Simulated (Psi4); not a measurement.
## Field calculation of HBr

The run: field calculation of HBr, SMILES Br. Method and program: LCCD/cc-pVTZ, RHF, in an applied electric field (Psi4 1.11).

The geometry comes from this level: GFN2-xTB.

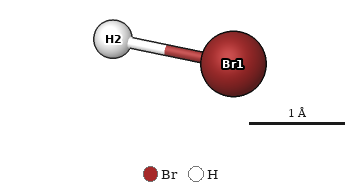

Fig. 1: The input geometry (ball-and-stick view, seen at a tilt; atoms are numbered from 1 in the order of the input).

## Input (calc.dat)
```
memory 1600 mb

molecule m {
  0 1
  Br    -0.594900     0.214950    -0.300840
  H      0.594900    -0.214950     0.300840
  symmetry c1
  no_reorient
  no_com
}

set {
  basis cc-pVTZ
  reference rhf
  freeze_core true
  cc_type df
  perturb_h true
  perturb_with dipole
  perturb_dipole [0.0, 0.0, 0.01]
}

e_tot = energy("lccd")
print_variables()
```

Launched with:
```bash
psi4 -i calc.dat -o calc.out -n 1
```

## Log
```
Psi4 1.11 release

    For method 'LCCD', SCF Algorithm Type (re)set to DISK_DF.

   => Loading Basis Set <=

    Name: CC-PVTZ
    Role: ORBITAL
    Keyword: BASIS

         ---------------------------------------------------------
                                   SCF
                              RHF Reference
                        1 Threads,   1525 MiB Core
         ---------------------------------------------------------

  ==> Geometry <==

    Molecular point group: c1
    Full point group: C_inf_v

    Geometry (in Angstrom), charge = 0, multiplicity = 1:

       Center              X                  Y                   Z               Mass
    ------------   -----------------  -----------------  -----------------  -----------------
         BR          -0.594900000000     0.214950000000    -0.300840000000    78.918337600000
         H            0.594900000000    -0.214950000000     0.300840000000     1.007825032230

  Running in c1 symmetry.

  Rotational constants: A = ************  B =      0.42990  C =      0.42990 [cm^-1]
  Rotational constants: A = ************  B =  12888.07655  C =  12888.07655 [MHz]
  Nuclear repulsion =   13.027854695937988

  Charge       = 0
  Multiplicity = 1
  Electrons    = 36
  Nalpha       = 18
  Nbeta        = 18

  ==> Algorithm <==

  SCF Algorithm Type is DISK_DF.
  DIIS enabled.
  MOM disabled.
  Fractional occupation disabled.
  Guess Type is SAD.
  Energy threshold   = 1.00e-08
  Density threshold  = 1.00e-08
  Integral threshold = 1.00e-12

  ==> Primary Basis <==

  Basis Set: CC-PVTZ
    Blend: CC-PVTZ
    Number of shells: 21
    Number of basis functions: 57
    Number of Cartesian functions: 64
    Spherical Harmonics?: true
    Max angular momentum: 3

   => Loading Basis Set <=

    Name: (CC-PVTZ AUX)
    Role: JKFIT
    Keyword: DF_BASIS_SCF

  ==> Integral Setup <==

  ==> DiskDFJK: Density-Fitted J/K Matrices <==

    J tasked:                  Yes
    K tasked:                  Yes
    wK tasked:                  No
    Integrals threads:           1
    Memory [MiB]:             1144
    Algorithm:                Core
    Integral Cache:           SAVE
    Schwarz Cutoff:          1E-12
    Fitting Condition:       1E-10

   => Auxiliary Basis Set <=

  Basis Set: (CC-PVTZ AUX)
    Blend: CC-PVTZ-JKFIT
    Number of shells: 61
    Number of basis functions: 237
    Number of Cartesian functions: 304
    Spherical Harmonics?: true
    Max angular momentum: 4

  Perturbing V by 0.010000 mu(z).
  Minimum eigenvalue in the overlap matrix is 3.6076526469E-03.
  Reciprocal condition number of the overlap matrix is 9.2666977187E-04.
    Using symmetric orthogonalization.

  ==> Pre-Iterations <==

  SCF Guess: Superposition of Atomic Densities via on-the-fly atomic UHF (no occupation information).

   -------------------------
    Irrep   Nso     Nmo
   -------------------------
     A         57      57
   -------------------------
    Total      57      57
   -------------------------

  ==> Iterations <==

                           Total Energy        Delta E     RMS |[F,P]|

   @DF-RHF iter SAD: -2571.26199677571367   -2.57126e+03   0.00000e+00
   @DF-RHF iter   1: -2572.86394446108261   -1.60195e+00   1.64326e-02 DIIS/ADIIS
   @DF-RHF iter   2: -2573.01130786773183   -1.47363e-01   7.82654e-03 DIIS/ADIIS
   @DF-RHF iter   3: -2573.04703480957960   -3.57269e-02   3.64232e-04 DIIS/ADIIS
   @DF-RHF iter   4: -2573.04741977864796   -3.84969e-04   8.82661e-05 DIIS
   @DF-RHF iter   5: -2573.04745999409488   -4.02154e-05   1.74279e-05 DIIS
   @DF-RHF iter   6: -2573.04746118444064   -1.19035e-06   4.19750e-06 DIIS
   @DF-RHF iter   7: -2573.04746123906807   -5.46274e-08   7.66715e-07 DIIS
   @DF-RHF iter   8: -2573.04746124158919   -2.52112e-09   1.07436e-07 DIIS
   @DF-RHF iter   9: -2573.04746124164421   -5.50244e-11   2.41208e-08 DIIS
   @DF-RHF iter  10: -2573.04746124164831   -4.09273e-12   8.87738e-09 DIIS
  Energy and wave function converged.

  ==> Post-Iterations <==

    Orbital Energies [Eh]
    ---------------------

    Doubly Occupied:

       1A   -490.029715     2A    -65.170431     3A    -58.525559
       4A    -58.524263     5A    -58.524260     6A     -9.844732
       7A     -7.456579     8A     -7.449472     9A     -7.449463
      10A     -3.200350    11A     -3.196224    12A     -3.196209
      13A     -3.187708    14A     -3.187708    15A     -1.031803
      16A     -0.580591    17A     -0.430119    18A     -0.430115

    Virtual:

      19A      0.111011    20A      0.290652    21A      0.383603
      22A      0.386394    23A      0.407115    24A      0.488193
      25A      0.488336    26A      0.540944    27A      0.540945
      28A      0.557252    29A      0.815617    30A      0.993301
      31A      0.993334    32A      1.328948    33A      1.740288
      34A      1.740288    35A      1.770931    36A      1.770931
      37A      1.872085    38A      1.872089    39A      1.922721
      40A      2.019225    41A      2.019253    42A      2.042668
      43A      2.042668    44A      2.105527    45A      2.105529
      46A      2.134686    47A      2.317669    48A      2.719801
      49A      3.494968    50A      3.494968    51A      3.597312
      52A      3.871367    53A      3.871371    54A      4.176773
      55A      4.176775    56A      4.388519    57A      5.415656

    Final Occupation by Irrep:
              A
    DOCC [    18 ]
    NA   [    18 ]
    NB   [    18 ]

  @DF-RHF Final Energy: -2573.04746124164831

   => Energetics <=

    Nuclear Repulsion Energy =             13.0278546959379877
    One-Electron Energy =               -3609.3200281691556484
    Two-Electron Energy =                1023.2447122315693377
    Total Energy =                      -2573.0474612416483069

Computation Completed

Properties will be evaluated at   0.000000,   0.000000,   0.000000 [a0]

Properties computed using the SCF density matrix

 Multipole Moments:

 ------------------------------------------------------------------------------------
     Multipole            Electronic (a.u.)      Nuclear  (a.u.)        Total (a.u.)
 ------------------------------------------------------------------------------------

 L = 1.  Multiply by 2.5417464519 to convert [e a0] to [Debye]
 Dipole X            :         38.5386013          -38.2227344            0.3158669
 Dipole Y            :        -13.9248149           13.8106854           -0.1141294
 Dipole Z            :         19.3382331          -19.3291771            0.0090560
 Magnitude           :                                                    0.3359753

 ------------------------------------------------------------------------------------

	total time  =          2 seconds =       0.03 minutes
  Constructing Basis Sets for DFOCC...

   => Loading Basis Set <=

    Name: (CC-PVTZ AUX)
    Role: JKFIT
    Keyword: DF_BASIS_SCF

   => Loading Basis Set <=

    Name: (CC-PVTZ AUX)
    Role: RIFIT
    Keyword: DF_BASIS_CC

  Module DFOCC Options:
  ----------------------------------------------------------------------------
  ACTIVE                        => (empty)
  BASIS_RELATIVISTIC            => (empty)
  BENCH                         => (empty)
  CC_DIIS_MAX_VECS              => (empty)
  CC_DIIS_MIN_VECS              => (empty)
  CC_LAMBDA                     => (empty)
  CC_MAXITER                    => (empty)
  CC_TYPE                       => DF              !
  CHOLESKY                      => FALSE           !
  CHOLESKY_TOLERANCE            => (empty)
  CI_TYPE                       => (empty)
  COMPUT_S2                     => (empty)
  CUBEPROP_BASIS_FUNCTIONS      => (empty)
  CUBEPROP_FILEPATH             => (empty)
  CUBEPROP_ISOCONTOUR_THRESHOLD => (empty)
  CUBEPROP_ORBITALS             => (empty)
  CUBEPROP_TASKS                => (empty)
  CUBIC_BASIS_TOLERANCE         => (empty)
  CUBIC_BLOCK_MAX_POINTS        => (empty)
  CUBIC_GRID_OVERAGE            => (empty)
  CUBIC_GRID_SPACING            => (empty)
  CUTOFF                        => (empty)
  DDX                           => (empty)
  DEBUG                         => (empty)
  DERTYPE                       => (empty)
  DF_BASIS_CC                   => (empty)
  DIE_IF_NOT_CONVERGED          => (empty)
  DKH_ORDER                     => (empty)
  DOCC                          => (empty)
  DO_DIIS                       => (empty)
  DO_LEVEL_SHIFT                => (empty)
  DO_SCS                        => FALSE           !
  DO_SOS                        => FALSE           !
  E3_SCALE                      => (empty)
  EKT_IP                        => (empty)
  EXTERNAL_POTENTIAL_SYMMETRY   => (empty)
  E_CONVERGENCE                 => 1e-06           !
  FREEZE_CORE                   => TRUE            !
  FREEZE_CORE_POLICY            => (empty)
  FROZEN_DOCC                   => (empty)
  FROZEN_UOCC                   => (empty)
  HESS_TYPE                     => (empty)
  INTEGRAL_CUTOFF               => (empty)
  INTEGRAL_PACKAGE              => (empty)
  LEVEL_SHIFT                   => (empty)
  LINEQ_SOLVER                  => (empty)
  LITERAL_CFOUR                 => (empty)
  LS_THC_BASIS_TOLERANCE        => (empty)
  LS_THC_DF                     => (empty)
  LS_THC_PRUNING_SCHEME         => (empty)
  LS_THC_RADIAL_POINTS          => (empty)
  LS_THC_SPHERICAL_POINTS       => (empty)
  LS_THC_S_EPSILON              => (empty)
  LS_THC_WEIGHTS_TOLERANCE      => (empty)
  MAT_NUM_COLUMN_PRINT          => (empty)
  MAX_MOGRAD_CONVERGENCE        => (empty)
  MAX_RADIAL_MOMENT             => (empty)
  MBIS_D_CONVERGENCE            => (empty)
  MBIS_MAXITER                  => (empty)
  MBIS_PRUNING_SCHEME           => (empty)
  MBIS_RADIAL_POINTS            => (empty)
  MBIS_SPHERICAL_POINTS         => (empty)
  MOLDEN_WITH_VIRTUAL           => (empty)
  MOLDEN_WRITE                  => (empty)
  MO_DIIS_NUM_VECS              => (empty)
  MO_MAXITER                    => (empty)
  MO_STEP_MAX                   => (empty)
  MP2_AMP_TYPE                  => (empty)
  MP2_OS_SCALE                  => (empty)
  MP2_SOS_SCALE                 => (empty)
  MP2_SOS_SCALE2                => (empty)
  MP2_SS_SCALE                  => (empty)
  MP2_TYPE                      => (empty)
  MP_TYPE                       => (empty)
  NAT_ORBS                      => FALSE           !
  NUM_FROZEN_DOCC               => (empty)
  NUM_FROZEN_UOCC               => (empty)
  NUM_GPUS                      => (empty)
  OCC_ORBS_PRINT                => (empty)
  OEPROP                        => (empty)
  OO_SCALE                      => (empty)
  OPT_METHOD                    => (empty)
  ORBITAL_OPTIMIZER_PACKAGE     => (empty)
  ORB_OPT                       => FALSE           !
  ORB_RESP_SOLVER               => (empty)
  ORTH_TYPE                     => (empty)
  PARENT_SYMMETRY               => (empty)
  PCG_BETA_TYPE                 => (empty)
  PCG_CONVERGENCE               => (empty)
  PCG_MAXITER                   => (empty)
  PCM                           => (empty)
  PE                            => (empty)
  PPL_TYPE                      => (empty)
  PRINT                         => (empty)
  PRINT_NOONS                   => (empty)
  PROPERTIES                    => (empty)
  PROPERTIES_ORIGIN             => (empty)
  PUREAM                        => (empty)
  QCHF                          => (empty)
  QC_MODULE                     => (empty)
  RAS1                          => (empty)
  RAS2                          => (empty)
  RAS3                          => (empty)
  RAS4                          => (empty)
  READ_SCF_3INDEX               => (empty)
  REGULARIZATION                => (empty)
  REG_PARAM                     => (empty)
  RELATIVISTIC                  => (empty)
  REMP_A                        => (empty)
  RESTRICTED_DOCC               => (empty)
  RESTRICTED_UOCC               => (empty)
  RMS_MOGRAD_CONVERGENCE        => (empty)
  R_CONVERGENCE                 => (empty)
  SCF_TYPE                      => DISK_DF         !
  SCREENING                     => (empty)
  SCS_TYPE                      => (empty)
  SOCC                          => (empty)
  SOS_TYPE                      => (empty)
  TRIPLES_IABC_TYPE             => (empty)
  WFN                           => (empty)
  WFN_TYPE                      => DF-OLCCD        !
  WRITER_FILE_LABEL             => (empty)
  ZORA_BASIS_TOLERANCE          => (empty)
  ZORA_NR_DEBUG                 => (empty)
  ZORA_PRUNING_SCHEME           => (empty)
  ZORA_RADIAL_POINTS            => (empty)
  ZORA_SPHERICAL_POINTS         => (empty)

	For this residual convergence, default PCG convergence is:     1.00e-07
	For this energy convergence, default residual convergence is:     3.16e-07

 ==============================================================================
 ==============================================================================
 ==============================================================================

                       DF-LCCD

 ==============================================================================
 ==============================================================================
 ==============================================================================

	MO spaces...

	 FC   OCC   VIR   FV
	----------------------
	  9    9    39    0

	Number of basis functions in the DF-CC basis: 196

	Total memory requirement for DF+CC int:      6.68 MB

	Computing DF-MP2 energy ...
	=======================================================================
	Nuclear Repulsion Energy (a.u.)    :    13.02785469593799
	DF-HF Energy (a.u.)                : -2573.04746124164831
	REF Energy (a.u.)                  : -2573.04746124164831
	DF-MP2 Correlation Energy (a.u.)   :    -0.23770693244620
	DF-MP2 Total Energy (a.u.)         : -2573.28516817409445
	=======================================================================

 ==============================================================================
 ================ Performing DF-LCCD iterations... =============================
 ==============================================================================

  Iter       E_corr                  DE                 T2 RMS
  ----   ----------------      ----------------       ----------
   1      -0.2506199482         -0.0129130158         1.12e-04
   2      -0.2576090003         -0.0069890521         3.81e-05
   3      -0.2574631802          0.0001458201         6.98e-06
   4      -0.2574882535         -0.0000250733         2.05e-06
   5      -0.2574926469         -0.0000043934         3.40e-07
   6      -0.2574915179          0.0000011291         8.19e-08
   7      -0.2574920807         -0.0000005628         1.75e-08

 ==============================================================================
 ===================== DF-LCCD ITERATIONS ARE CONVERGED =======================
 ==============================================================================

	=======================================================================
	================ LCCD FINAL RESULTS ===================================
	=======================================================================
	Nuclear Repulsion Energy (a.u.)    :    13.02785469593799
	SCF Energy (a.u.)                  : -2573.04746124164831
	REF Energy (a.u.)                  : -2573.04746124164831
	DF-LCCD Correlation Energy (a.u.)  :    -0.25749208068907
	DF-LCCD Total Energy (a.u.)        : -2573.30495332233750
	=======================================================================

	total time  =          0 seconds =       0.00 minutes

  Variable Map:
  ----------------------------------------------------------------------------
  "CURRENT CORRELATION ENERGY"    =>      -0.257492080689
  "CURRENT ENERGY"                =>   -2573.304953322337
  "CURRENT REFERENCE ENERGY"      =>   -2573.047461241648
  "DD SOLVATION ENERGY"           =>       0.000000000000
  "HF KINETIC ENERGY"             =>    2573.111220203234
  "HF POTENTIAL ENERGY"           =>   -5146.158681444882
  "HF TOTAL ENERGY"               =>   -2573.047461241648
  "HF VIRIAL RATIO"               =>       1.999975221063
  "LCCD CORRELATION ENERGY"       =>      -0.257492080689
  "LCCD DOUBLES ENERGY"           =>      -0.257492080689
  "LCCD SINGLES ENERGY"           =>       0.000000000000
  "LCCD TOTAL ENERGY"             =>   -2573.304953322337
  "MP2 CORRELATION ENERGY"        =>      -0.237706932446
  "MP2 DOUBLES ENERGY"            =>      -0.237706932446
  "MP2 SINGLES ENERGY"            =>       0.000000000000
  "MP2 TOTAL ENERGY"              =>   -2573.285168174094
  "NUCLEAR REPULSION ENERGY"      =>      13.027854695938
  "ONE-ELECTRON ENERGY"           =>   -3609.320028169156
  "PCM POLARIZATION ENERGY"       =>       0.000000000000
  "PE ENERGY"                     =>       0.000000000000
  "SCF ITERATION ENERGY"          =>   -2573.047461241648
  "SCF ITERATIONS"                =>      10.000000000000
  "SCF TOTAL ENERGY"              =>   -2573.047461241648
  "SCS(N)-MP2 CORRELATION ENERGY" =>    2573.047461241648
  "SCS(N)-MP2 TOTAL ENERGY"       =>       0.000000000000
  "SCS-MP2 CORRELATION ENERGY"    =>    2573.047461241648
  "SCS-MP2 TOTAL ENERGY"          =>       0.000000000000
  "SOS-MP2 CORRELATION ENERGY"    =>    2573.047461241648
  "SOS-MP2 TOTAL ENERGY"          =>       0.000000000000
  "TWO-ELECTRON ENERGY"           =>    1023.244712231569

  Array Variable Map:
  ----------------------------------------------------------------------------
  "CURRENT DIPOLE"                =>       0.315866874249 ... 0.009056044381 1 by 3
  "SCF DIPOLE"                    =>       0.315866874249 ... 0.009056044381 1 by 3
  "SCF TOTAL ENERGIES"            =>   -2571.261996775714 ... -2573.047461241648 1 by 11

    Psi4 run time: 0:00:02.37
```

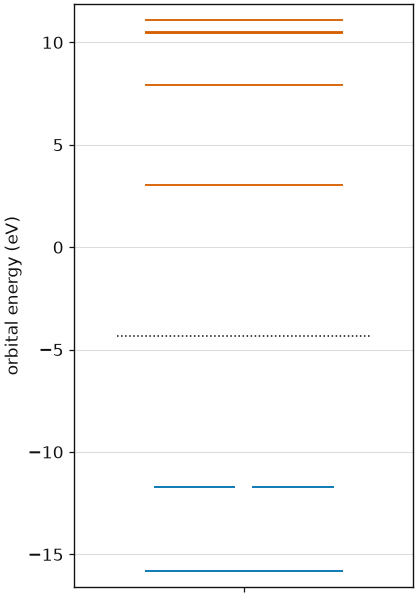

Fig. 2: Orbital energies near the frontier (SCF reference); the dotted line parts filled from empty levels, and levels within 0.02 eV of each other stand side by side. Highest filled −11.70 eV, lowest empty 3.02 eV, 14.72 eV apart.

## Results in brief

```json
{"quantity": "outcome", "value": "converged"}
{"quantity": "total energy", "value": "−2573.304953 hartree"}
{"quantity": "SCF energy", "value": "−2573.047461 hartree"}
{"quantity": "MP2 energy", "value": "−2573.285168 hartree"}
{"quantity": "correlation energy", "value": "−0.257492 hartree"}
{"quantity": "basis functions", "value": "57"}
{"quantity": "HOMO of the SCF reference", "value": "−11.70 eV"}
{"quantity": "LUMO of the SCF reference", "value": "3.02 eV"}
{"quantity": "hardware", "value": "1 thread of Intel Xeon (Granite Rapids), 12 GiB of memory available, shared host"}
{"quantity": "wall time", "value": "3.3 s"}
{"quantity": "peak memory", "value": "0.81 GiB"}
```
